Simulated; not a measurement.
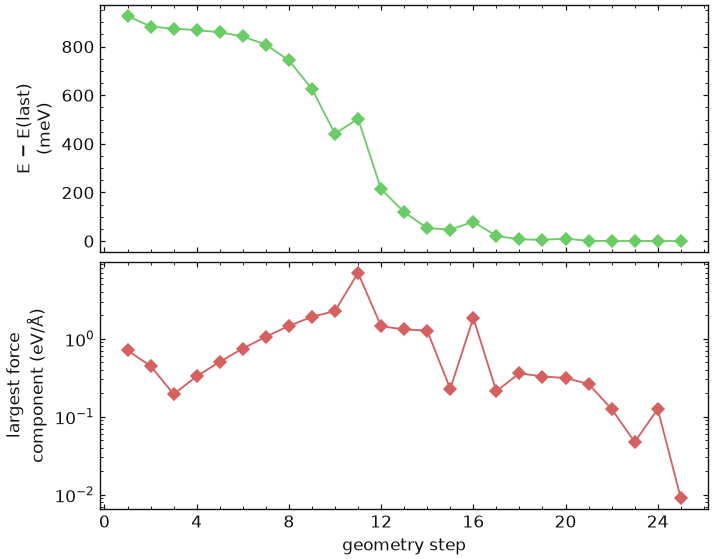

History of a geometry optimisation.

```
crystal:
  periodic: [false, false, false]
  atoms:
    - {symbol: Si, position_ang: [0.424584, -0.071426, 0.318390]}
    - {symbol: F, position_ang: [0.101868, -0.914277, -1.437155]}
    - {symbol: H, position_ang: [1.154295, -1.299558, 0.690485]}
    - {symbol: H, position_ang: [0.928242, 0.986794, 1.248492]}
    - {symbol: N, position_ang: [-1.244279, 0.138803, 0.465578]}
    - {symbol: H, position_ang: [0.871395, 0.011938, -1.413663]}
    - {symbol: H, position_ang: [1.320894, 0.703571, -0.894687]}
    - {symbol: H, position_ang: [-1.918899, -0.339300, -0.104397]}
    - {symbol: H, position_ang: [-1.638098, 0.783454, 1.126959]}
basis:
  gaussian: {orbitals: def2-SVP}
hamiltonian: {xc: {name: revPBE}, dispersion: d4}
relax: {f_tol: 0.01, max_steps: 60, escape_saddle: false}
```

Launched with:
```bash
dft run in.yaml --threads 2 --pin off --events-out ev --progress --plain --max-ram 4352MiB
```

How did the optimisation end?

The optimisation met its thresholds at geometry 25, counting the start as the first. The energy fell by about 930 meV from the first step to the last, with a rise at steps 11 and 16. The largest force on an atom goes from about 0.71 eV/Å at the start to 9 × 10⁻³ eV/Å at the end, with a peak of 7 eV/Å at step 11.

The revPBE-D4/def2-SVP relaxation behind this (9 atoms in its input) took 23 s of wall time on 2 threads of Arm Neoverse V2. The host was shared with other jobs. The program was a development build.
